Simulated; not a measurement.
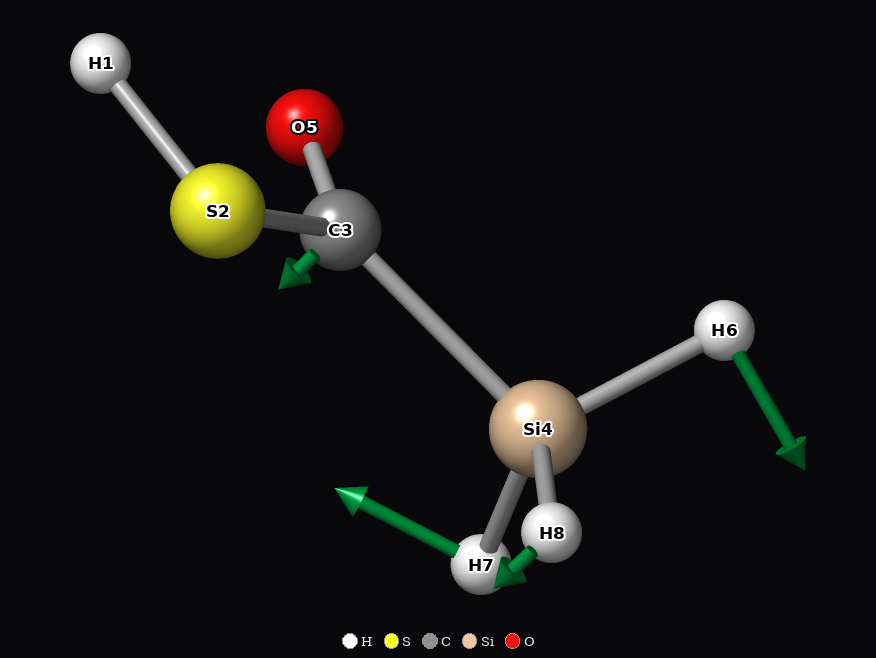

The arrows show one normal mode. Harmonic vibrations computed with RKS PBE0-D4/def2-TZVP at a stationary point of the same level.

Q: Describe the motion.

A: Mostly C–Si–H bending.

Q: At what wavenumber does it lie?

A: 674 cm⁻¹; it is mode 8 of 18 counted from the lowest.

Timing: the PBE0-D4/def2-TZVP vibrational analysis behind this (8 atoms in its input) needed 59 s on 4 threads of Arm Neoverse V1. The host was shared with other jobs. The program was a development build.
